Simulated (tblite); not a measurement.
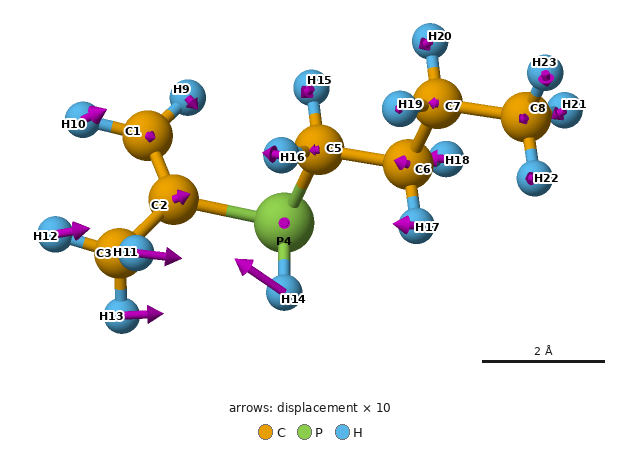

A relaxation of C7H15P. The starting structure is drawn; purple arrows show the displacements, magnified 10 times. The two geometries are superimposed by the best rigid fit.

The picture is a ball-and-stick view, seen at a tilt.

Theory: GFN2-xTB geometry optimisation, gas phase (tblite 0.8.0). 

### What happened in the run?

The atom that moves furthest after the best rigid fit is H14 (0.10 Å). Largest moves by element: H 0.10 Å, C 0.04 Å, P 0.02 Å. Some distances before and after: C2–P4 1.862 → 1.839 Å, C1–H10 1.099 → 1.079 Å, P4–H14 1.423 → 1.403 Å, C3–H12 1.105 → 1.088 Å. Bond angles that change, for instance: C2–P4–H14 99.1° → 95.2°, H12–C3–H13 106.3° → 108.9°. The energy falls by 0.068 eV in 35 geometry steps. Cost: 0.22 s on 1 thread of Arm Neoverse V2 (shared host).
